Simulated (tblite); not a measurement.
**C4H12ClO3Si (charge −1): frequency calculation**

- system: C4H12ClO3Si, charge −1, SMILES CO[SiH-](CCl)(OC)OC
- method: GFN2-xTB harmonic vibrations, gas phase (tblite 0.8.0)

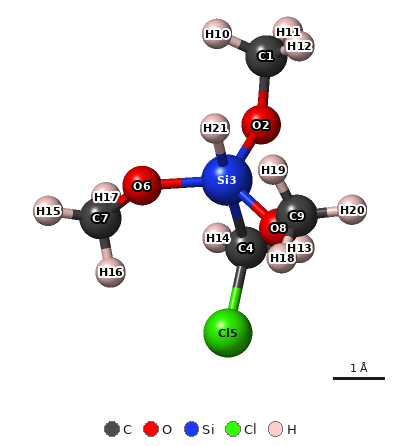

**Figure 1.** The input geometry (ball-and-stick view, seen at a tilt; atoms are numbered from 1 in the order of the input). Bond lengths as drawn: C–Cl 1.77 Å, C–H 1.09 to 1.10 Å, C–O 1.38 Å, C–Si 2.01 Å, H–Si 1.54 Å and O–Si 1.68 to 1.70 Å.

## Summary

```json
{"quantity": "outcome", "value": "converged"}
{"quantity": "total energy", "value": "−910.3585 eV"}
{"quantity": "zero-point energy", "value": "99.2980 kcal/mol"}
{"quantity": "hardware", "value": "1 CPU thread, shared host"}
{"quantity": "wall time", "value": "1 s"}
{"quantity": "peak memory", "value": "0.44 GiB"}
```

## Input
```
{"job": {"kind": "ir", "xc": "GFN2-xTB", "basis": "xTB"}, "charge": -1, "multiplicity": 1}
C     -1.997953    -0.928348    -1.652114
O     -1.143041    -1.059261    -0.576584
Si     0.023512     0.109415    -0.170856
C      0.412465    -1.140248     1.355519
Cl     1.773759    -0.680560     2.395343
O     -0.521370     1.430243     0.718549
C     -0.821450     1.496129     2.067679
O      1.637669    -0.153589    -0.609507
C      2.281155     0.380211    -1.701719
H     -2.589569    -0.007101    -1.585434
H     -2.677920    -1.788031    -1.662752
H     -1.448041    -0.901561    -2.602220
H      0.672446    -2.134276     0.991232
H     -0.434545    -1.251337     2.034561
H     -1.151155     2.517321     2.295161
H      0.043859     1.264136     2.695921
H     -1.632653     0.804201     2.329885
H      3.144834     0.974593    -1.376080
H      1.612003     1.027804    -2.283817
H      2.639888    -0.425535    -2.357587
H     -0.242900     1.031886    -1.372865
```

The first line tells a small driver script what to run in tblite; the rest is the geometry in Å.

Run as:
```bash
OMP_NUM_THREADS=1 python <driver script> task.json out
```

## Output
```
mode    cm-1     km/mol
  1     -22.0      1.46
  2      38.6      2.93
  3      51.1      0.80
  4      80.0      0.41
  5      86.6      0.34
  6     103.2      2.67
  7     108.3      0.48
  8     154.9     11.12
  9     164.2      3.49
 10     192.9      1.55
 11     200.3     12.36
 12     243.7      2.19
 13     256.9      2.92
 14     303.5      0.86
 15     350.6      6.07
 16     465.5     23.84
 17     472.5     53.26
 18     580.3    140.05
 19     651.7    127.84
 20     670.8    242.64
 21     716.3    222.54
 22     739.7     52.42
 23     913.1    196.41
 24    1011.2    268.61
 25    1099.5    202.93
 26    1109.9    130.37
 27    1121.4     80.58
 28    1131.5     10.27
 29    1139.0      2.19
 30    1146.9      2.18
 31    1152.3      1.72
 32    1156.8      9.71
 33    1162.2     15.52
 34    1164.1      8.35
 35    1211.8      4.13
 36    1411.2      1.44
 37    1412.7      4.92
 38    1414.4      6.51
 39    1459.9     11.93
 40    1492.5      0.42
 41    1499.7      4.61
 42    1500.6      0.15
 43    1503.7      6.29
 44    1513.2      1.02
 45    1513.4      0.45
 46    1696.4    536.81
 47    2846.2     94.67
 48    2855.5     78.30
 49    2858.0     87.22
 50    2864.9     86.03
 51    2881.1     88.45
 52    2889.3    155.47
 53    2893.7     90.58
 54    2908.3    120.16
 55    2927.2     50.61
 56    2962.3     59.61
 57    2982.8     26.89
ZPE 415.465  H(298)-E 454.809  G(298)-E 310.196 kJ/mol  S 485.03 J/(mol K)
```

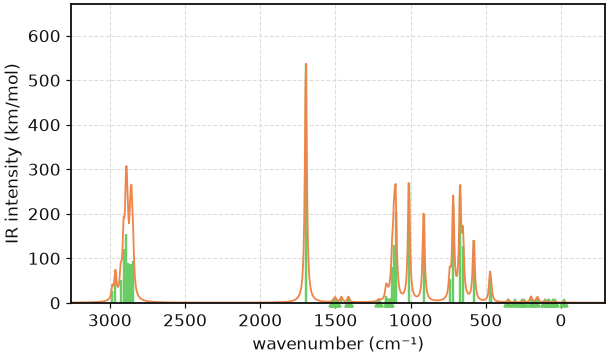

**Figure 2.** Harmonic infrared spectrum, unscaled: sticks (degenerate modes added up, dark ones marked on the axis) with a Lorentzian envelope of 16 cm⁻¹ full width, scaled to the tallest stick; imaginary modes are drawn at negative wavenumbers. 57 modes from 22i to 2983 cm⁻¹, 1 imaginary beyond 8i (22i cm⁻¹): not a clean minimum; so soft a mode can be a shallow saddle, an incomplete relaxation or noise of the force constants. The strongest line is at 1696 cm⁻¹ (537 km/mol).

Hardware used: one thread of Intel Xeon 6975P-C. The machine was shared with other jobs.
